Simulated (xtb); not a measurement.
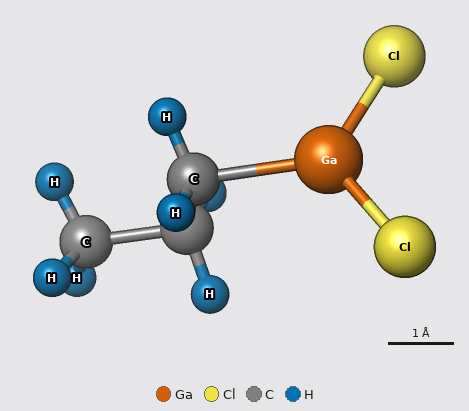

The starting structure (ball-and-stick view, seen at a tilt). Sticks mark near contacts.

C3H7Cl2Ga: geometry relaxation (part 1 of 3)

System: C3H7Cl2Ga (GaCl2(nPr)).
Method: GFN2-xTB (xtb 6.7.1).

**Input file (coord)**
```
$coord
      2.177361338055      3.646113173898      1.552806853866  ga
      6.119878054601      3.843003738823      1.422510237573  cl
      0.207605312051      7.140802593430      1.335110404309  cl
      0.179221625660      0.131902883499      1.494735570056  c
     -0.250539889603     -0.425093891735     -1.155189579984  c
     -1.799435010391     -3.019857936197     -1.246992475118  c
     -1.452197834991      0.464778140352      2.581328091716  h
      1.414044264535     -1.063632349246      2.369962224677  h
      1.353535234024     -0.878741545212     -2.370888190478  h
     -1.585121170597      0.898243518818     -2.181688810880  h
     -3.500018447203     -2.846229899866     -0.223516806021  h
     -2.169821330818     -3.534279181843     -3.154614306144  h
     -0.728602804611     -4.667188890817     -0.272139459207  h
$end
```

**File input.inp**
```
$chrg 0
$spin 0
$opt
   hessian=lindh-d2
$end
```

Launched with:
```bash
xtb coord --input input.inp --opt normal > coord.out
```

**Output**
```
* xtb version 6.7.1
   ID    Z sym.   atoms
    1   31 ga     1
    2   17 cl     2, 3
    3    6 c      4-6
    4    1 h      7-13

           -------------------------------------------------
          |                Calculation Setup                |
           -------------------------------------------------

          program call               : xtb coord --input input.inp --opt normal
          coordinate file            : coord
          omp threads                :                     1

           -------------------------------------------------
          |                 G F N 2 - x T B                 |
           -------------------------------------------------

      * Hamiltonian:
        H0-scaling (s, p, d)           1.850000    2.230000    2.230000
        zeta-weighting                 0.500000
      * Dispersion:
        s8                             2.700000
        a1                             0.520000
        a2                             5.000000
        s9                             5.000000
      * Repulsion:
        kExp                           1.500000    1.000000
        rExp                           1.000000
      * Coulomb:
        alpha                          2.000000
        third order                    shell-resolved
        anisotropic                    true
        a3                             3.000000
        a5                             4.000000
        cn-shift                       1.200000
        cn-exp                         4.000000
        max-rad                        5.000000

          ...................................................
          :                      SETUP                      :
          :.................................................:
          :  # basis functions                  49          :
          :  # atomic orbitals                  46          :
          :  # shells                           22          :
          :  # electrons                        36          :
          :  max. iterations                   250          :
          :  Hamiltonian                  GFN2-xTB          :
          :  restarted?                      false          :
          :  GBSA solvation                  false          :
          :  PC potential                    false          :
          :  electronic temp.          300.0000000     K    :
          :  accuracy                    1.0000000          :
          :  -> integral cutoff          0.2500000E+02      :
          :  -> integral neglect         0.1000000E-07      :
          :  -> SCF convergence          0.1000000E-05 Eh   :
          :  -> wf. convergence          0.1000000E-03 e    :
          :  Broyden damping             0.4000000          :
          :  net charge                          0          :
          :  unpaired electrons                  0          :
          ...................................................

 iter      E             dE          RMSdq      gap      omega  full diag
   1    -20.5056466 -0.205056E+02  0.107E+01    3.66       0.0  T
   2    -20.5430117 -0.373651E-01  0.808E+00    3.74       1.0  T
   3    -20.5309521  0.120597E-01  0.379E+00    3.49       1.0  T
   4    -20.5607339 -0.297818E-01  0.114E+00    3.50       1.0  T
   5    -20.5654501 -0.471626E-02  0.395E-01    3.48       1.0  T
   6    -20.5654759 -0.257770E-04  0.272E-01    3.48       1.0  T
   7    -20.5655442 -0.682356E-04  0.489E-02    3.49       1.0  T
   8    -20.5655487 -0.450452E-05  0.211E-02    3.49       1.3  T
   9    -20.5655493 -0.680572E-06  0.118E-02    3.49       2.4  T
  10    -20.5655497 -0.342467E-06  0.888E-03    3.49       3.1  T
  11    -20.5655499 -0.164907E-06  0.228E-03    3.49      12.2  T
  12    -20.5655499 -0.684431E-08  0.856E-04    3.49      32.4  T
  13    -20.5655499 -0.780897E-09  0.250E-04    3.49     111.1  T

   *** convergence criteria satisfied after 13 iterations ***

         #    Occupation            Energy/Eh            Energy/eV
      -------------------------------------------------------------
         1        2.0000           -1.0616098             -28.8879
       ...           ...                  ...                  ...
        12        2.0000           -0.4541900             -12.3591
        13        2.0000           -0.4522547             -12.3065
        14        2.0000           -0.4510928             -12.2749
        15        2.0000           -0.4468413             -12.1592
        16        2.0000           -0.4418279             -12.0227
        17        2.0000           -0.4320614             -11.7570
        18        2.0000           -0.4027165             -10.9585 (HOMO)
        19                         -0.2743830              -7.4663 (LUMO)
        20                         -0.1494515              -4.0668
        21                         -0.0229468              -0.6244
        22                         -0.0082039              -0.2232
        23                          0.0113856               0.3098
       ...                                ...                  ...
        46                          1.6047334              43.6670
      -------------------------------------------------------------
                  HL-Gap            0.1283335 Eh            3.4921 eV
             Fermi-level           -0.3385497 Eh           -9.2124 eV

 SCC (total)                   0 d,  0 h,  0 min,  0.010 sec
 SCC setup                      ...        0 min,  0.000 sec (  0.757%)
 Dispersion                     ...        0 min,  0.000 sec (  0.456%)
 classical contributions        ...        0 min,  0.000 sec (  0.169%)
 integral evaluation            ...        0 min,  0.002 sec ( 15.772%)
 iterations                     ...        0 min,  0.005 sec ( 53.724%)
 molecular gradient             ...        0 min,  0.003 sec ( 28.278%)
 printout                       ...        0 min,  0.000 sec (  0.767%)

         :::::::::::::::::::::::::::::::::::::::::::::::::::::
         ::                     SUMMARY                     ::
         :::::::::::::::::::::::::::::::::::::::::::::::::::::
         :: total energy             -20.393202180005 Eh    ::
         :: gradient norm              0.141123666639 Eh/a0 ::
         :: HOMO-LUMO gap              3.492131070370 eV    ::
         ::.................................................::
         :: SCC energy               -20.565535467857 Eh    ::
         :: -> isotropic ES            0.015681801664 Eh    ::
         :: -> anisotropic ES          0.001216811383 Eh    ::
         :: -> anisotropic XC          0.005991459012 Eh    ::
         :: -> dispersion             -0.008808019448 Eh    ::
         :: repulsion energy           0.172333287852 Eh    ::
         :: add. restraining           0.000000000000 Eh    ::
         :: total charge              -0.000000000000 e     ::
         :::::::::::::::::::::::::::::::::::::::::::::::::::::

      -----------------------------------------------------------
     |                   =====================                   |
     |                        A N C O P T                        |
     |                   =====================                   |
     |               Approximate Normal Coordinate               |
     |                Rational Function Optimizer                |
      -----------------------------------------------------------
      -----------------------------------------------------------
     |                   =====================                   |
     |                        A N C O P T                        |
     |                   =====================                   |
     |               Approximate Normal Coordinate               |
     |                Rational Function Optimizer                |
      -----------------------------------------------------------

          ...................................................
          :                      SETUP                      :
          :.................................................:
          :   optimization level            normal          :
          :   max. optcycles                   200          :
          :   ANC micro-cycles                  20          :
          :   degrees of freedom                33          :
          :.................................................:
          :   RF solver                   davidson          :
          :   write xtbopt.log                true          :
          :   linear?                        false          :
          :   energy convergence         0.5000000E-05 Eh   :
          :   grad. convergence          0.1000000E-02 Eh/α :
          :   maxmium RF displ.          1.0000000          :
          :   Hlow (freq-cutoff)         0.1000000E-01      :
          :   Hmax (freq-cutoff)         5.0000000          :
          :   S6 in model hess.         20.0000000          :
          ...................................................

generating ANC from exact Hessian ...
Using Lindh-Hessian
 Shifting diagonal of input Hessian by    9.7669588867890875E-003
 Lowest  eigenvalues of input Hessian
    0.000000    0.000000    0.000000    0.000000    0.000000    0.000000
    0.010000    0.010109    0.011540    0.012619    0.013177    0.015431
    0.016084    0.022988    0.029835    0.045371    0.054695    0.056064
 Highest eigenvalues
    0.954979    1.037282    1.085724    1.208440    1.364774    1.495163

........................................................................
.............................. CYCLE    1 ..............................
........................................................................

 iter      E             dE          RMSdq      gap      omega  full diag
   1    -20.5655499 -0.205655E+02  0.240E-04    3.49       0.0  T
   2    -20.5655499 -0.502318E-10  0.204E-04    3.49     135.9  T
   3    -20.5655499 -0.385967E-10  0.134E-04    3.49     206.6  T
     SCC iter.                  ...        0 min,  0.002 sec
     gradient                   ...        0 min,  0.003 sec
 * total energy  :   -20.3932022 Eh     change       -0.1639151E-09 Eh
   gradient norm :     0.1411235 Eh/α   predicted     0.0000000E+00 (-100.00%)
   displ. norm   :     0.2557910 α      lambda       -0.2700812E-01
   maximum displ.:     0.1116592 α      in ANC's #26, #21, #27, ...

........................................................................
.............................. CYCLE    2 ..............................
........................................................................

 iter      E             dE          RMSdq      gap      omega  full diag
   1    -20.5678546 -0.205679E+02  0.101E+00    3.72       0.0  T
   2    -20.5679686 -0.114020E-03  0.667E-01    3.69       1.0  T
   3    -20.5673896  0.579085E-03  0.335E-01    3.72       1.0  T
   4    -20.5680852 -0.695683E-03  0.512E-02    3.70       1.0  T
   5    -20.5680873 -0.204738E-05  0.176E-02    3.70       1.6  T
   6    -20.5680877 -0.380877E-06  0.912E-03    3.70       3.0  T
   7    -20.5680878 -0.124255E-06  0.433E-03    3.70       6.4  T
   8    -20.5680878 -0.558212E-07  0.240E-03    3.70      11.6  T
   9    -20.5680879 -0.181573E-07  0.126E-03    3.70      22.1  T
  10    -20.5680879 -0.478646E-08  0.384E-04    3.70      72.3  T
  11    -20.5680879 -0.388663E-09  0.243E-04    3.70     114.2  T
     SCC iter.                  ...        0 min,  0.004 sec
     gradient                   ...        0 min,  0.003 sec
 * total energy  :   -20.4114042 Eh     change       -0.1820202E-01 Eh
   gradient norm :     0.0555751 Eh/α   predicted    -0.1438762E-01 ( -20.96%)
   displ. norm   :     0.1918668 α      lambda       -0.6374018E-02
   maximum displ.:     0.0909239 α      in ANC's #7, #2, #26, ...

........................................................................
.............................. CYCLE    3 ..............................
........................................................................

 iter      E             dE          RMSdq      gap      omega  full diag
   1    -20.5688104 -0.205688E+02  0.618E-01    3.94       0.0  T
   2    -20.5688664 -0.560082E-04  0.417E-01    3.91       1.0  T
   3    -20.5686322  0.234168E-03  0.206E-01    3.93       1.0  T
   4    -20.5689103 -0.278126E-03  0.362E-02    3.92       1.0  T
   5    -20.5689106 -0.315883E-06  0.196E-02    3.92       1.4  T
   6    -20.5689112 -0.536781E-06  0.678E-03    3.92       4.1  T
   7    -20.5689112 -0.603712E-07  0.487E-03    3.92       5.7  T
   8    -20.5689113 -0.718370E-07  0.245E-03    3.92      11.3  T
   9    -20.5689113 -0.187185E-07  0.100E-03    3.92      27.6  T
  10    -20.5689113 -0.174611E-08  0.318E-04    3.92      87.1  T
  11    -20.5689113 -0.131312E-09  0.118E-04    3.92     235.8  T
     SCC iter.                  ...        0 min,  0.004 sec
     gradient                   ...        0 min,  0.003 sec
 * total energy  :   -20.4143517 Eh     change       -0.2947456E-02 Eh
   gradient norm :     0.0117821 Eh/α   predicted    -0.3304333E-02 (  12.11%)
   displ. norm   :     0.1198590 α      lambda       -0.4895009E-03
   maximum displ.:     0.0802886 α      in ANC's #7, #2, #6, ...

........................................................................
.............................. CYCLE    4 ..............................
........................................................................

 iter      E             dE          RMSdq      gap      omega  full diag
   1    -20.5685115 -0.205685E+02  0.279E-01    3.94       0.0  T
   2    -20.5685172 -0.568566E-05  0.154E-01    3.93       1.0  T
   3    -20.5685171  0.133287E-06  0.252E-02    3.93       1.1  T
   4    -20.5685195 -0.245116E-05  0.158E-02    3.93       1.8  T
   5    -20.5685199 -0.408505E-06  0.956E-03    3.93       2.9  T
   6    -20.5685201 -0.228624E-06  0.498E-03    3.93       5.6  T
   7    -20.5685202 -0.689268E-07  0.262E-03    3.93      10.6  T
   8    -20.5685202 -0.175295E-07  0.618E-04    3.93      44.9  T
   9    -20.5685202 -0.105680E-08  0.321E-04    3.93      86.4  T
     SCC iter.                  ...        0 min,  0.003 sec
     gradient                   ...        0 min,  0.003 sec
 * total energy  :   -20.4144960 Eh     change       -0.1443817E-03 Eh
   gradient norm :     0.0053723 Eh/α   predicted    -0.2482656E-03 (  71.95%)
   displ. norm   :     0.0663303 α      lambda       -0.1731844E-03
   maximum displ.:     0.0378735 α      in ANC's #7, #2, #8, ...

........................................................................
.............................. CYCLE    5 ..............................
........................................................................

 iter      E             dE          RMSdq      gap      omega  full diag
   1    -20.5682222 -0.205682E+02  0.163E-01    3.93       0.0  T
   2    -20.5682236 -0.139906E-05  0.933E-02    3.93       1.0  T
   3    -20.5682235  0.832838E-07  0.169E-02    3.93       1.6  T
   4    -20.5682243 -0.754728E-06  0.112E-02    3.93       2.5  T
   5    -20.5682244 -0.170771E-06  0.433E-03    3.93       6.4  T
   6    -20.5682245 -0.391541E-07  0.289E-03    3.93       9.6  T
   7    -20.5682245 -0.221993E-07  0.177E-03    3.93      15.7  T
   8    -20.5682245 -0.895601E-08  0.341E-04    3.93      81.4  T
   9    -20.5682245 -0.620648E-09  0.871E-05    3.93     318.5  T
     SCC iter.                  ...        0 min,  0.003 sec
     gradient                   ...        0 min,  0.003 sec
 * total energy  :   -20.4145710 Eh     change       -0.7500538E-04 Eh
   gradient norm :     0.0027403 Eh/α   predicted    -0.8697401E-04 (  15.96%)
   displ. norm   :     0.0161624 α      lambda       -0.2030221E-04
   maximum displ.:     0.0084531 α      in ANC's #10, #2, #7, ...

........................................................................
.............................. CYCLE    6 ..............................
........................................................................

 iter      E             dE          RMSdq      gap      omega  full diag
   1    -20.5684665 -0.205685E+02  0.370E-02    3.93       0.0  T
   2    -20.5684666 -0.101193E-06  0.228E-02    3.93       1.2  T
   3    -20.5684660  0.568984E-06  0.126E-02    3.93       2.2  T
   4    -20.5684667 -0.691926E-06  0.214E-03    3.93      13.0  T
   5    -20.5684667 -0.702258E-09  0.109E-03    3.93      25.5  T
   6    -20.5684667 -0.221599E-08  0.330E-04    3.93      83.9  T
   7    -20.5684667 -0.180833E-09  0.238E-04    3.93     116.6  T
     SCC iter.                  ...        0 min,  0.003 sec
     gradient                   ...        0 min,  0.003 sec
 * total energy  :   -20.4145805 Eh     change       -0.9437103E-05 Eh
   gradient norm :     0.0010602 Eh/α   predicted    -0.1015326E-04 (   7.59%)
   displ. norm   :     0.0153024 α      lambda       -0.3081470E-05
   maximum displ.:     0.0106701 α      in ANC's #1, #2, #8, ...

........................................................................
.............................. CYCLE    7 ..............................
........................................................................
```

Timing: the xtb run behind this (13 atoms in its input) needed 0.099 s (wall time) on one thread of Intel Xeon Platinum 8488C (Sapphire Rapids). The host was shared with other jobs.
